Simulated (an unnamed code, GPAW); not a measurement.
**Screening of a field by HfO2 (111), 2 units**

Wanted: the out-of-plane polarisability of HfO2 (111), 2 units.

Main program and level: GPAW 26.7.0 and the unnamed code; unnamed-code plane waves; layer without images along its normal, relaxation of atoms and in-plane cell, in the first sound run; inputs show where later runs differ.

## Step 1: Set-up

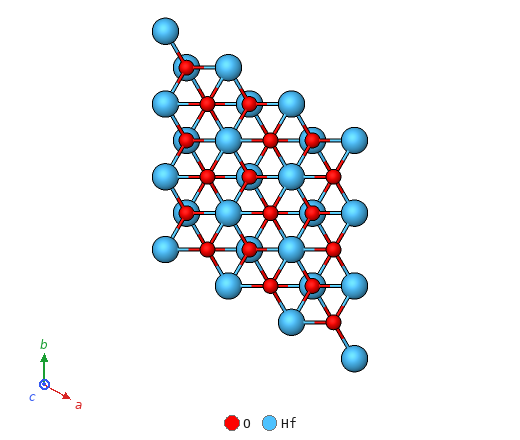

The cell as given, from above (oxygen red, hafnium blue). 3×3×1 cells are drawn. Some periodic images of atoms are drawn too.

The cell holds 6 atoms: 4 O and 2 Hf. Cell: a = 3.592 Å, b = 3.592 Å, c = 22.399 Å, α = 90.0°, β = 90.0°, γ = 120.0°. It derives from HfO2 (fluorite HfO2). Vacuum lies along c.

## Step 2: Relaxation

Forces are removed first; all later runs use this geometry.

Contents of input.yaml:

```yaml
crystal:
  lattice:
    - [3.59210245, 0.0, 0.0]
    - [-1.79605122, 3.11085197, 0.0]
    - [0.0, 0.0, 22.3994090512]
  atoms:
    - { symbol: O, position: [0.66666667, 0.33333333, 0.4017963143] }
    - { symbol: Hf, position: [0.33333333, 0.66666667, 0.4345308762] }
    - { symbol: O, position: [0.0, 0.0, 0.4672654381] }
    - { symbol: O, position: [0.33333333, 0.66666667, 0.5327345619] }
    - { symbol: Hf, position: [0.0, 0.0, 0.5654691238] }
    - { symbol: O, position: [0.66666667, 0.33333333, 0.5982036857] }
  periodic: [true, true, false]
kpoints:
  mp_grid: { grid: [9, 9, 1] }
hamiltonian:
  xc: pbe
scf:
  occupations: { method: fermi_dirac, width: 0.05 }
relax:
  f_tol: 0.01
  max_steps: 90
  cell: {}
```

The run is started by

```sh
> dft run input.yaml --threads 4 --pin off --max-ram 8192MiB --backend cpu --events-out ev --progress --plain --runs-dir out
```

Numbers of over 12 decimals in the logs are rounded to 6 here.

Log:

```text
Warning: crystal.periodic: the lattice vector that does not repeat stood 0.000° off the slab's normal, 22.399 Å along it as the deck builds it. The run solves the slab on a vector along the normal, 32.599 Å long, with every atom where it was (on the deck's vector they left 18.00 Å outside them, and the widest stretch free of ions among them is 1.47 Å). A fractional position that the run reports is one of the run's ce [...]
crystal.periodic: the lattice vector that does not repeat stood 0.000° off the slab's normal, 22.399 Å along it as the deck builds it. The run solves the slab on a vector along the normal, 32.599 Å long, with every atom where it was (on the deck's vector they left 18.00 Å outside them, and the widest stretch free of ions among them is 1.47 Å). A fractional position that the run reports is one of the run's cell, which [...]
Engine: dft, x86_64-unknown-linux-gnu
Pseudopotentials: kind: paw
Pseudopotential: O, paw, valence charge 6, recommended cutoff 420 eV (normal), O.paw
Pseudopotential: Hf, paw, valence charge 26, recommended cutoff 420 eV (normal), Hf.paw
Functional definition: PBE
  parameter kappa = 0.804
  parameter beta = 0.066725
  exchange = pbe_x(kappa = kappa, mu = beta*pi^2/3)
  correlation = pbe_c(beta = beta)
Crystal: 6 atoms, lattice volume = 364.275 Å³
Basis set: ecut = 420 eV, 6985 PW (Γ), exchange–correlation on 50×50×450 points (8 copies of the dense FFT grid, shifted against one another)
Bands: 46, of which v1, the nominal top of the filled ones, is band 38 counted from 1 (37 counted from 0)
Symmetry: 12 space group operations
Space group: P-3m1 (ITA 164), of the structure as read, at distance tolerance 7.1e-5 Å
k-points: 12 of 81
Non-local potential: O, projectors of the file, l = 0: 2, l = 1: 2, l = 2: 1
Non-local potential: Hf, projectors of the file, l = 0: 3, l = 1: 2, l = 2: 2, l = 3: 3
PAW form: soft (Blöchl's): semilocal exchange-correlation on the pseudo side does not see the compensation charge
PAW one-centre angular grid: O, 110 points (default); XC on 64 Gauss nodes
PAW one-centre angular grid: Hf, 590 points (default); XC on 64 Gauss nodes
Initial density: superposition of atomic densities (neutral atoms: chi_scale 0, normalization atom), corrected by the library's trained network
Initial wavefunctions: pseudopotential atomic-orbital guess
Functional: x = pbe(κ = 0.804, μ = 0.219515), c = pbe(β = 0.066725)
SCF iter   1: F=—  HF=-33721.592115 eV  |F-HF|=—  |Δ(HF+E_count)|=         —  Δρ=1.87e-3  dr2=1.87e-2  ethr=1.77e-3  ⟨swp⟩=10.9  Hψ=3121  notcnv=0
preconditioner: auto → Resta (q_TF=auto, 2.101 Å⁻¹)  ε∞=1.9  [insulator: Δε(μ)=4.422 eV  Ē_g=17.346 eV  σ=0.050 eV  W_gap=1.00  n_scr=62 (ndim 8)  ℏωp=16.5 eV  f_vac=0.781  D(μ)=0.00/eV (n_scr^D=0)  ε∞_Penn≈1.9  vacuum switching on, ρ_ref=2.2e-2 e/Å³]
SCF iter   2: F=—  HF=-33721.592345 eV  |F-HF|=—  |Δ(HF+E_count)|=   2.30e-4  Δρ=1.64e-3  dr2=7.41e-3  ethr=2.47e-5  ⟨swp⟩=3.7  Hψ=1544  notcnv=0  defer=24
SCF iter   3: F=—  HF=-33721.591376 eV  |F-HF|=—  |Δ(HF+E_count)|=   9.69e-4  Δρ=4.78e-4  dr2=7.35e-4  ethr=9.75e-6  ⟨swp⟩=3.0  Hψ=1026  notcnv=0  defer=24
SCF iter   4: F=—  HF=-33721.591744 eV  |F-HF|=—  |Δ(HF+E_count)|=   3.68e-4  Δρ=1.93e-4  dr2=8.68e-5  ethr=9.67e-7  ⟨swp⟩=3.6  Hψ=1256  notcnv=0  defer=24
SCF iter   5: F=—  HF=-33721.591777 eV  |F-HF|=—  |Δ(HF+E_count)|=   3.31e-5  Δρ=7.30e-5  dr2=1.29e-5  ethr=1.14e-7  ⟨swp⟩=3.1  Hψ=1099  notcnv=0  defer=24
SCF iter   6: F=—  HF=-33721.591782 eV  |F-HF|=—  |Δ(HF+E_count)|=   5.57e-6  Δρ=2.49e-5  dr2=1.38e-6  ethr=1.69e-8  ⟨swp⟩=3.2  Hψ=1233  notcnv=0  defer=24
SCF iter   7: F=-33721.591784 eV  HF=-33721.591783 eV  |F-HF|=2.23e-7  |Δ(HF+E_count)|=   1.03e-6  Δρ=5.66e-6  dr2=9.20e-8  ethr=1.32e-10  ⟨swp⟩=5.6  Hψ=3508  notcnv=0
SCF 1 converged in 7 iterations: F = -33721.591784 eV  dr2 = 9.20e-8
  greatest PAW one-centre occupation: 0.999 electrons in one spin orbital (limit 2), on the Hf atom at site 4 (counted from 0), in its partial waves of l = 3
relax step   1: F+E_penalty+E_count = -33721.59178355 eV  Δ(F+E_penalty+E_count) = +0.000e0 eV  max|allowed force component| = 1.087e0 eV/Å  Δτ_max = 0.0000 Å  P = -9.314 N/m  Ω = 364.275 Å³  fix = [c, alpha, beta]  reactions: c +0.000 N/m  (7 SCF iters, dr2 threshold 1.00e-7 eV, accepted)
Crystal: 6 atoms, lattice volume = 337.627 Å³
Basis set: ecut = 420 eV, 6547 PW (Γ), exchange–correlation on 50×50×450 points (8 copies of the dense FFT grid, shifted against one another)
Initial density: handed on by an earlier stage of this run
Initial wavefunctions: those handed on with the density
iter 1 solved again at ethr=8.87e-4 eV; its pass at ethr=3.10e-3 eV (dr2=6.74e-1 eV) is discarded
SCF iter   1: F=—  HF=-33722.184631 eV  |F-HF|=—  |Δ(HF+E_count)|=         —  Δρ=1.08e-2  dr2=6.77e-1  ethr=8.87e-4  ⟨swp⟩=2.0  Hψ=3741  notcnv=0
preconditioner: auto → Resta (q_TF=auto, 2.128 Å⁻¹)  ε∞=1.9  [insulator: Δε(μ)=4.772 eV  Ē_g=17.684 eV  σ=0.050 eV  W_gap=1.00  n_scr=40 (ndim 8)  ℏωp=17.1 eV  f_vac=0.772  D(μ)=0.00/eV (n_scr^D=0)  ε∞_Penn≈1.9  vacuum switching on, ρ_ref=2.3e-2 e/Å³]
SCF iter   2: F=—  HF=-33721.997409 eV  |F-HF|=—  |Δ(HF+E_count)|=   1.87e-1  Δρ=5.97e-3  dr2=1.12e-1  ethr=8.87e-4  ⟨swp⟩=4.0  Hψ=1179  notcnv=0  defer=9
SCF iter   3: F=—  HF=-33721.976385 eV  |F-HF|=—  |Δ(HF+E_count)|=   2.10e-2  Δρ=2.91e-3  dr2=3.56e-2  ethr=1.48e-4  ⟨swp⟩=3.2  Hψ=1227  notcnv=0  defer=24
SCF iter   4: F=—  HF=-33721.970152 eV  |F-HF|=—  |Δ(HF+E_count)|=   6.23e-3  Δρ=8.76e-4  dr2=2.39e-3  ethr=4.69e-5  ⟨swp⟩=3.1  Hψ=1100  notcnv=0  defer=24
SCF iter   5: F=—  HF=-33721.970150 eV  |F-HF|=—  |Δ(HF+E_count)|=   2.02e-6  Δρ=4.14e-4  dr2=2.88e-4  ethr=3.15e-6  ⟨swp⟩=3.0  Hψ=1119  notcnv=0  defer=24
SCF iter   6: F=—  HF=-33721.970199 eV  |F-HF|=—  |Δ(HF+E_count)|=   4.91e-5  Δρ=1.14e-4  dr2=2.79e-5  ethr=3.79e-7  ⟨swp⟩=3.1  Hψ=1163  notcnv=0  defer=24
SCF iter   7: F=—  HF=-33721.970210 eV  |F-HF|=—  |Δ(HF+E_count)|=   1.10e-5  Δρ=2.76e-5  dr2=1.50e-6  ethr=3.68e-8  ⟨swp⟩=3.2  Hψ=1259  notcnv=0  defer=24
SCF iter   8: F=-33721.970211 eV  HF=-33721.970211 eV  |F-HF|=4.39e-7  |Δ(HF+E_count)|=   5.87e-7  Δρ=1.36e-5  dr2=2.91e-7  ethr=7.89e-10  ⟨swp⟩=7.5  Hψ=3107  notcnv=0
SCF 2 converged in 8 iterations: F = -33721.970211 eV  dr2 = 2.91e-7
[...]
SCF iter   2: F=—  HF=-33722.032737 eV  |F-HF|=—  |Δ(HF+E_count)|=   1.64e-2  Δρ=1.13e-3  dr2=4.94e-3  ethr=6.38e-5  ⟨swp⟩=4.2  Hψ=1134  notcnv=0  defer=2
SCF iter   3: F=—  HF=-33722.031073 eV  |F-HF|=—  |Δ(HF+E_count)|=   1.66e-3  Δρ=7.05e-4  dr2=2.06e-3  ethr=6.49e-6  ⟨swp⟩=3.7  Hψ=1429  notcnv=0  defer=3
SCF iter   4: F=—  HF=-33722.030647 eV  |F-HF|=—  |Δ(HF+E_count)|=   4.26e-4  Δρ=1.85e-4  dr2=9.42e-5  ethr=2.71e-6  ⟨swp⟩=2.9  Hψ=1087  notcnv=0  defer=3
SCF iter   5: F=—  HF=-33722.030639 eV  |F-HF|=—  |Δ(HF+E_count)|=   7.76e-6  Δρ=9.19e-5  dr2=1.30e-5  ethr=1.24e-7  ⟨swp⟩=3.2  Hψ=1087  notcnv=0  defer=3
SCF iter   6: F=—  HF=-33722.030645 eV  |F-HF|=—  |Δ(HF+E_count)|=   5.70e-6  Δρ=3.02e-5  dr2=1.95e-6  ethr=1.72e-8  ⟨swp⟩=3.3  Hψ=1087  notcnv=0  defer=3
SCF iter   7: F=-33722.030646 eV  HF=-33722.030646 eV  |F-HF|=1.84e-7  |Δ(HF+E_count)|=   1.36e-6  Δρ=9.19e-6  dr2=2.05e-7  ethr=7.89e-10  ⟨swp⟩=7.5  Hψ=3045  notcnv=0
SCF 3 converged in 7 iterations: F = -33722.030646 eV  dr2 = 2.05e-7
relax step   3: F+E_penalty+E_count = -33722.03064631 eV  Δ(F+E_penalty+E_count) = -6.044e-2 eV  max|allowed force component| = 2.890e-1 eV/Å  Δτ_max = 0.0403 Å  P = -0.895 N/m  Ω = 336.644 Å³  energy of the carried Pulay correction = +2.876e-2 eV  fix = [c, alpha, beta]  reactions: c -0.000 N/m  (7 SCF iters, dr2 threshold 6.00e-7 eV, accepted)
[...]
relax step   4: F+E_penalty+E_count = -33722.05377787 eV  Δ(F+E_penalty+E_count) = -2.313e-2 eV  max|allowed force component| = 1.407e-1 eV/Å  Δτ_max = 0.0338 Å  P = -0.031 N/m  Ω = 332.799 Å³  energy of the carried Pulay correction = +3.294e-2 eV  fix = [c, alpha, beta]  reactions: c -0.000 N/m  (7 SCF iters, dr2 threshold 6.00e-7 eV, accepted)
[...]
relax step   5: F+E_penalty+E_count = -33722.06279581 eV  Δ(F+E_penalty+E_count) = -9.018e-3 eV  max|allowed force component| = 3.583e-2 eV/Å  Δτ_max = 0.0342 Å  P = -0.139 N/m  Ω = 330.628 Å³  energy of the carried Pulay correction = +3.532e-2 eV  fix = [c, alpha, beta]  reactions: c -0.000 N/m  (7 SCF iters, dr2 threshold 6.00e-7 eV, accepted)
[...]
relax step   6: F+E_penalty+E_count = -33722.06393836 eV  Δ(F+E_penalty+E_count) = -1.143e-3 eV  max|allowed force component| = 2.713e-3 eV/Å  Δτ_max = 0.0072 Å  P = +0.008 N/m  Ω = 329.890 Å³  energy of the carried Pulay correction = +3.614e-2 eV  fix = [c, alpha, beta]  reactions: c +0.000 N/m  (6 SCF iters, dr2 threshold 8.02e-8 eV, accepted)
[...]
relax step   7: F+E_penalty+E_count = -33722.04469254 eV  Δ(F+E_penalty+E_count) = +1.925e-2 eV  max|allowed force component| = 2.255e-3 eV/Å  Δτ_max = 0.0000 Å  P = -0.425 N/m  Ω = 329.890 Å³  fix = [c, alpha, beta]  reactions: c -0.000 N/m  stress off target by 4.25e-1 N/m on what of the cell is left free  SCF on the basis re-selected at this cell (its energy is not comparable with the rows above)  (9 SCF iters)
[...]
relax step   8: F+E_penalty+E_count = -33722.04682239 eV  Δ(F+E_penalty+E_count) = -2.130e-3 eV  max|allowed force component| = 4.049e-3 eV/Å  Δτ_max = 0.0103 Å  P = +0.063 N/m  Ω = 328.439 Å³  energy of the carried Pulay correction = +1.569e-3 eV  fix = [c, alpha, beta]  reactions: c +0.000 N/m  (6 SCF iters, dr2 threshold 2.18e-7 eV, accepted)
[...]
relax step   9: F+E_penalty+E_count = -33722.04670715 eV  Δ(F+E_penalty+E_count) = +1.152e-4 eV  max|allowed force component| = 1.897e-4 eV/Å  Δτ_max = 0.0002 Å  P = +0.001 N/m  Ω = 328.553 Å³  energy of the carried Pulay correction = +1.446e-3 eV  fix = [c, alpha, beta]  reactions: c +0.000 N/m  (5 SCF iters, dr2 threshold 4.81e-9 eV, accepted)
iter 1 solved again at ethr=1.53e-7 eV; its pass at ethr=3.10e-3 eV (dr2=1.16e-4 eV) is discarded
SCF iter   1: F=—  HF=-33722.045429 eV  |F-HF|=—  |Δ(HF+E_count)|=         —  Δρ=1.95e-5  dr2=1.80e-7  ethr=1.53e-7  ⟨swp⟩=6.2  Hψ=6083  notcnv=0
SCF iter   2: F=—  HF=-33722.045292 eV  |F-HF|=—  |Δ(HF+E_count)|=   1.37e-4  Δρ=9.16e-6  dr2=6.16e-8  ethr=2.36e-10  ⟨swp⟩=5.0  Hψ=1860  notcnv=0
SCF iter   3: F=—  HF=-33722.045292 eV  |F-HF|=—  |Δ(HF+E_count)|=   7.01e-8  Δρ=4.35e-6  dr2=1.08e-8  ethr=8.10e-11  ⟨swp⟩=2.9  Hψ=1002  notcnv=0
SCF iter   4: F=—  HF=-33722.045292 eV  |F-HF|=—  |Δ(HF+E_count)|=   1.81e-8  Δρ=7.52e-7  dr2=6.56e-10  ethr=1.42e-11  ⟨swp⟩=3.4  Hψ=1304  notcnv=0
SCF iter   5: F=—  HF=-33722.045292 eV  |F-HF|=—  |Δ(HF+E_count)|=  6.55e-10  Δρ=2.77e-7  dr2=2.78e-10  ethr=1.00e-12  ⟨swp⟩=3.2  Hψ=1183  notcnv=0
SCF iter   6: F=-33722.045292 eV  HF=-33722.045292 eV  |F-HF|=4.37e-11  |Δ(HF+E_count)|=  1.75e-10  Δρ=7.99e-8  dr2=9.11e-12  ethr=1.00e-12  ⟨swp⟩=9.0  Hψ=4531  notcnv=0
SCF 10 converged in 6 iterations: F = -33722.045292 eV  dr2 = 9.11e-12
relax step  10: F+E_penalty+E_count = -33722.04529229 eV  Δ(F+E_penalty+E_count) = +1.415e-3 eV  max|allowed force component| = 2.606e-4 eV/Å  Δτ_max = 0.0000 Å  P = -0.020 N/m  Ω = 328.553 Å³  fix = [c, alpha, beta]  reactions: c -0.000 N/m  stress off target by 1.99e-2 N/m on what of the cell is left free  SCF on the basis re-selected at this cell (its energy is not comparable with the rows above)  (6 SCF iters)
basis re-selected at this cell: Δ(F+E_penalty+E_count) = +1.415e-3 eV, ΔP = -0.021 N/m vs the last step (what re-selecting the basis moved, of the pressure what is left beyond the Pulay correction that the steps carried, after the strain that the cell walked since its last selection, with what the two solves' SCF thresholds leave and, on support functions, any second-order correction that the steps lacked; it is no m [...]
SCF converged after 6 iterations
Free energy (F): -33722.045292 eV
Harris-Foulkes:  -33722.045292 eV  (|F-HF|=4.37e-11)
Internal energy: -33722.045292 eV  (E = F + TS)
E sigma→0 (E₀):  -33722.045292 eV
Fermi energy:    -5.052462 eV
--- Per-component energies (eV) ---
  E_band       = -1630.322032
  E_kinetic    = 1540.462247
  E_local      = -333979.805842  (includes V_loc(G=0)·N_el)
  E_nonlocal   = -2294.582742
  E_hartree    = 165650.839993
  E_xc         = -894.358604
  E_vxc        = -907.940290  (∫ρ·V_xc dr)
  E_paw        = -14485.417476  (= ΣΔE_a)
  E_vpaw       = 2709.854698  (= ΣTr[D̂ρ^β])
  E_aug_tail   = 0.009823  (compensation charges beyond the density's cutoff)
  E_ewald      = 150740.807309
  E_smearing   = -0.000000  (= −TS)
  E_closure    = 0.000000  (closes the sum)
  Σ components = -33722.045292   (vs F -33722.045292, Δ=0.00e0)
--- Forces (eV/Å), atoms counted from 1 ---
  atom   1  O     -0.00000000     0.00000000    -0.00026056
  atom   2  Hf    -0.00000000     0.00000000     0.00001766
  atom   3  O     -0.00000000    -0.00000000    -0.00010539
  atom   4  O      0.00000000     0.00000000     0.00010539
  atom   5  Hf     0.00000000    -0.00000000    -0.00001766
  atom   6  O      0.00000000    -0.00000000     0.00026056
  max |Σ_I F_I| component: 4.05e-17 eV/Å
--- 2D stress c σ (N/m, compression-positive) ---
       -0.019878       0.000000       0.000000
        0.000000      -0.019878       0.000000
        0.000000       0.000000      -0.000000
  P = ½ c Tr σ = -0.0199 N/m
--- Relaxed structure (8 steps of the walk, 8 accepted, 2 SCFs on fresh bases) ---
  F+E_penalty+E_count = -33722.04529229 eV   max|allowed force component| = 2.606e-4 eV/Å   (the final SCF, on the basis selected at the relaxed cell)
  cell:  # Å, volume = 328.5535 Å³
    - [3.411433, -2.741558081477893e-9, 0]
    - [-1.705716, 2.954387, 0]
    - [0, 0, 32.598818]
  atoms:
    - { symbol: O, position: [0.666667, 0.333333, 0.268722] }
    - { symbol: Hf, position: [0.333333, 0.666667, 0.296215] }
    - { symbol: O, position: [0, 0, 0.321531] }
    - { symbol: O, position: [0.333333, 0.666667, 0.365592] }
    - { symbol: Hf, position: [0, 0, 0.390908] }
    - { symbol: O, position: [0.666667, 0.333333, 0.418402] }
```

Wall time 31 s (4 threads of Intel Xeon Platinum 8259CL at 2.50GHz (Skylake/Cascade Lake), shared host); peak memory 0.88 GiB; 1.9 min of CPU time.

The steps of the relaxation:

```
step  energy less that of the first step (eV)  largest force component (eV/Å)  volume (Å³)
   1                                   0.0000                          1.0871       364.28
   2                                  -0.3784                          0.9644       337.63
   3                                  -0.4389                          0.2890       336.64
   4                                  -0.4620                          0.1407       332.80
   5                                  -0.4710                          0.0358       330.63
   6                                  -0.4722                          0.0027       329.89
  7*                                  -0.4529                          0.0023       329.89
   8                                  -0.4550                          0.0040       328.44
   9                                  -0.4549                          0.0002       328.55
 10*                                  -0.4535                          0.0003       328.55
```

Relaxation steps marked * repeat the geometry before them on a plane-wave basis chosen anew for their cell, so energy and pressure can jump there.

Forces are held to the 12 operations that the run works with; a distortion that breaks them can't arise in this run.

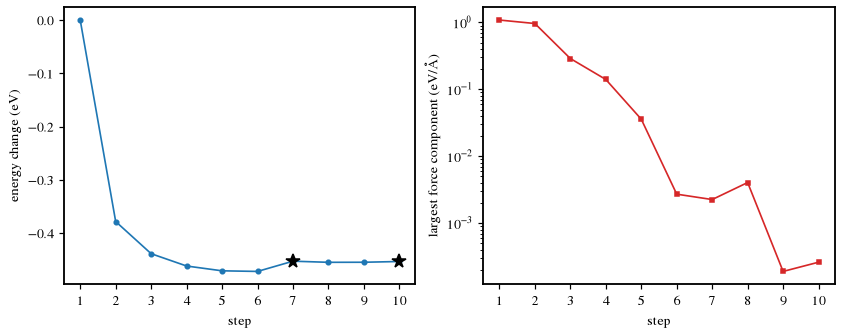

Energy and largest force along the relaxation. Stars mark steps on a basis chosen anew.

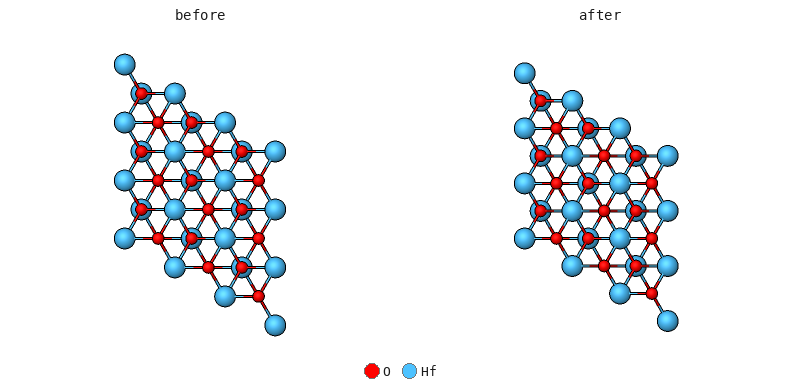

The structure before and after the relaxation, drawn at the same scale.

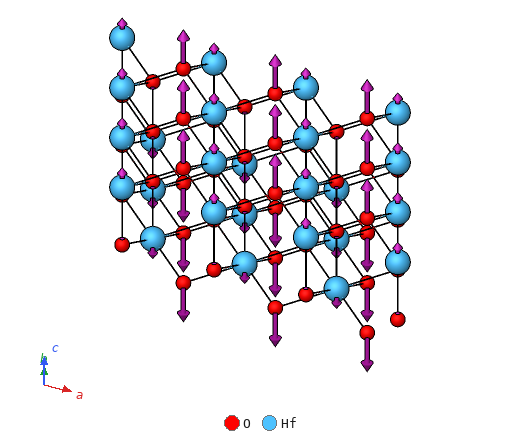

Displacements in the relaxation, exaggerated, measured against the changing cell; the longest in the cell stands for 0.24 Å. 3×3×1 cells are drawn. Some periodic images of atoms are drawn too.

```
cell as run  before  after  change
      a (Å)   3.592  3.411  -5.0 %
      b (Å)   3.592  3.411  -5.0 %
```

The atoms that moved most (Å, along periodic axes as changes of fractional coordinates times the final cell, across vacuum about the mean position):

```
atom     dx     dy      dz  length
  O1  0.000  0.000  -0.240   0.240
  O6  0.000  0.000   0.240   0.240
 Hf2  0.000  0.000  -0.077   0.077
 Hf5  0.000  0.000   0.077   0.077
  O4  0.000  0.000  -0.015   0.015
  O3  0.000  0.000   0.015   0.015
```

Final coordinates:

```cif
data_structure
_symmetry_space_group_name_H-M 'P 1'
_symmetry_Int_Tables_number 1
_cell_length_a 3.4114
_cell_length_b 3.4114
_cell_length_c 32.5988
_cell_angle_alpha 90.000
_cell_angle_beta 90.000
_cell_angle_gamma 120.000
_cell_volume 328.55
loop_
_atom_site_label
_atom_site_type_symbol
_atom_site_fract_x
_atom_site_fract_y
_atom_site_fract_z
_atom_site_occupancy
O1 O 0.66667 0.33333 0.26872 1
Hf2 Hf 0.33333 0.66667 0.29622 1
O3 O 0.00000 0.00000 0.32153 1
O4 O 0.33333 0.66667 0.36559 1
Hf5 Hf 0.00000 0.00000 0.39091 1
O6 O 0.66667 0.33333 0.41840 1
```

This step gave:

| Quantity | Value |
| --- | --- |
| free energy | -33722.0453 eV |
| gap by band count | 4.575 eV |
| symmetry operations | 12 |

The relaxation lowered the energy of the cell by 0.454 eV.

(Continued in part 2 of 3.)

[Logs are printed without paths, hosts, clocks, repeated set-up lines and the standing remarks that a program may print on its own settings, such as how far it seeks lower states.]

[Hosts, paths, dates, database ids (printed as entryN), source tags and the programs' standing remarks are cut or masked in the printed files.]
